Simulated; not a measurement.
**BBrH3N: interaction energy of a dimer with the counterpoise correction, by script**

How strongly do two molecules of BBrH3N bind, and how much of that is basis error? Aim: the interaction energy of a dimer with the counterpoise correction, for BBrH3N, run from a script. SMILES: NBBr.

Computed with the Python package of the program. Level of theory: MP2/def2-SVP.

### 1 Starting point

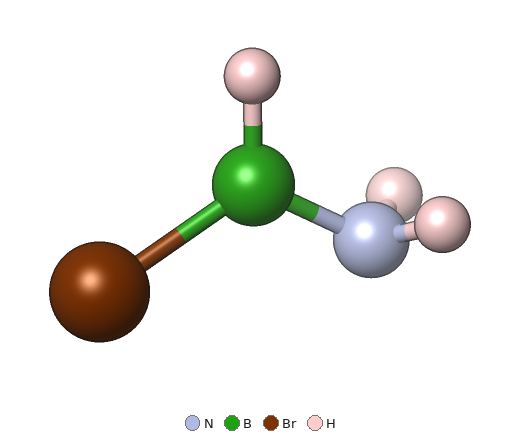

The starting structure, viewed from a chosen angle; nitrogen light blue, boron green, bromine brown, hydrogen pink.

The script holds or builds the structure itself.

### 2 Script

Input file dimer_bbrh3n.py:

```python
import dft as az

BASIS_SET = "def2-SVP"
LEVEL = "MP2"

FIRST = [
    ("N", (-0.4801, -0.0591, -0.7539)),
    ("B", (0.2539, 0.0908, 0.5298)),
    ("Br", (-0.271, 1.4789, 1.8717)),
    ("H", (-0.8216, -0.9799, -0.8222)),
    ("H", (0.1575, 0.092, -1.5645)),
    ("H", (1.1614, -0.6225, 0.739)),
]
SECOND = [
    ("N", (-2.3792, 1.3866, 4.5726)),
    ("B", (-1.2875, 1.7551, 5.5114)),
    ("Br", (0.6285, 1.374, 5.0791)),
    ("H", (-2.8914, 2.1954, 4.3433)),
    ("H", (-3.0436, 0.7202, 5.0209)),
    ("H", (-1.575, 2.2715, 6.5247)),
]

def energy(atoms, ghosts=()):
    molecule = az.Crystal.molecule()
    for symbol, xyz in atoms:
        molecule = molecule.atom(symbol, xyz)
    calc = (
        molecule.calculation()
        .basis(gaussian=BASIS_SET)
        .correlation(LEVEL)
        .accuracy("medium")
        .scf(lower_state_search="off")
    )
    deck = calc.input()
    if ghosts:
        deck = deck.set(az.key.basis.gaussian.ghost_atoms, [{"symbol": s, "position_ang": list(xyz)} for s, xyz in ghosts])
    return az.Session.from_dict(deck).plan().execute().report["free_energy_ev"]


def main() -> None:
    both = energy(FIRST + SECOND)
    alone = energy(FIRST) + energy(SECOND)
    ghosted = energy(FIRST, SECOND) + energy(SECOND, FIRST)
    print(f"dimer {both:.6f} eV")
    print(f"interaction, uncorrected   {96.485332 * (both - alone):8.3f} kJ/mol")
    print(f"interaction, counterpoise  {96.485332 * (both - ghosted):8.3f} kJ/mol")
    print(f"basis-set superposition    {96.485332 * (alone - ghosted):8.3f} kJ/mol")


if __name__ == "__main__":
    main()
```

### 3 The input behind the calls

The engine receives this input (first run):

```yaml
crystal:
  periodic: [false, false, false]
  atoms:
    - { symbol: "N", position_ang: [-0.4801, -0.0591, -0.7539] }
    - { symbol: B, position_ang: [0.2539, 0.0908, 0.5298] }
    - { symbol: Br, position_ang: [-0.271, 1.4789, 1.8717] }
    - { symbol: H, position_ang: [-0.8216, -0.9799, -0.8222] }
    - { symbol: H, position_ang: [0.1575, 0.092, -1.5645] }
    - { symbol: H, position_ang: [1.1614, -0.6225, 0.739] }
    - { symbol: "N", position_ang: [-2.3792, 1.3866, 4.5726] }
    - { symbol: B, position_ang: [-1.2875, 1.7551, 5.5114] }
    - { symbol: Br, position_ang: [0.6285, 1.374, 5.0791] }
    - { symbol: H, position_ang: [-2.8914, 2.1954, 4.3433] }
    - { symbol: H, position_ang: [-3.0436, 0.7202, 5.0209] }
    - { symbol: H, position_ang: [-1.575, 2.2715, 6.5247] }
accuracy: medium
basis:
  gaussian:
    orbitals: def2-SVP
correlation:
  method: mp2
scf:
  lower_state_search: "off"
```

### 4 The run

Command:

```sh
$ python dimer_bbrh3n.py
```

Output:

```text
dimer -144407.642562 eV
interaction, uncorrected     15.126 kJ/mol
interaction, counterpoise    23.612 kJ/mol
basis-set superposition       8.485 kJ/mol
```

It took 11 s on 1 thread of Arm Neoverse V1, shared host; peak memory 0.41 GiB.

### 5 What changed from run to run

The engine's inputs for some of the other runs:

Run 2, against run 1:

```diff
@@ -10,6 +9,0 @@
-    - { symbol: "N", position_ang: [-2.3792, 1.3866, 4.5726] }
-    - { symbol: B, position_ang: [-1.2875, 1.7551, 5.5114] }
-    - { symbol: Br, position_ang: [0.6285, 1.374, 5.0791] }
-    - { symbol: H, position_ang: [-2.8914, 2.1954, 4.3433] }
-    - { symbol: H, position_ang: [-3.0436, 0.7202, 5.0209] }
-    - { symbol: H, position_ang: [-1.575, 2.2715, 6.5247] }
```

Run 3, against run 1:

```diff
@@ -4,6 +3,0 @@
-    - { symbol: "N", position_ang: [-0.4801, -0.0591, -0.7539] }
-    - { symbol: B, position_ang: [0.2539, 0.0908, 0.5298] }
-    - { symbol: Br, position_ang: [-0.271, 1.4789, 1.8717] }
-    - { symbol: H, position_ang: [-0.8216, -0.9799, -0.8222] }
-    - { symbol: H, position_ang: [0.1575, 0.092, -1.5645] }
-    - { symbol: H, position_ang: [1.1614, -0.6225, 0.739] }
```

Run 5, against run 1:

```diff
@@ -4,6 +3,0 @@
-    - { symbol: "N", position_ang: [-0.4801, -0.0591, -0.7539] }
-    - { symbol: B, position_ang: [0.2539, 0.0908, 0.5298] }
-    - { symbol: Br, position_ang: [-0.271, 1.4789, 1.8717] }
-    - { symbol: H, position_ang: [-0.8216, -0.9799, -0.8222] }
-    - { symbol: H, position_ang: [0.1575, 0.092, -1.5645] }
-    - { symbol: H, position_ang: [1.1614, -0.6225, 0.739] }
@@ -19,0 +14,7 @@
+    ghost_atoms:
+      - { symbol: "N", position_ang: [-0.4801, -0.0591, -0.7539] }
+      - { symbol: B, position_ang: [0.2539, 0.0908, 0.5298] }
+      - { symbol: Br, position_ang: [-0.271, 1.4789, 1.8717] }
+      - { symbol: H, position_ang: [-0.8216, -0.9799, -0.8222] }
+      - { symbol: H, position_ang: [0.1575, 0.092, -1.5645] }
+      - { symbol: H, position_ang: [1.1614, -0.6225, 0.739] }
```

Lines on the test bed's own set-up are left out of the output.

### 6 The runs side by side

The 5 runs, in the order started:

```csv
run,system,ghost atoms,energy (eV),iterations in all,CPU time (s)
1,B2Br2H6N2,not set,-144407.6426,14,4.8
2,BBrH3N,not set,-72203.8997,12,0.72
3,BBrH3N,not set,-72203.8996,12,0.58
4,BBrH3N,a list of 6,-72203.9418,12,2.3
5,BBrH3N,a list of 6,-72203.9454,12,2.3
```

Totals carry meaning only in balanced differences at one level of theory.

### 7 Outcome

| quantity | value |
| --- | --- |
| interaction energy, uncorrected | 15.126 kJ/mol |
| interaction energy, counterpoise | 23.612 kJ/mol |
| runs compared | 5 |

What this shows: The pair is unbound at this geometry and level. Uncorrected it is 15.126 kJ/mol, with the counterpoise correction 23.612 kJ/mol; the difference, 8.49 kJ/mol, is the superposition error. The pose is repulsive. The dimer is a generated trial pose of unrelaxed monomers, not a minimum, so the figure is no binding energy, and the basis set is small.
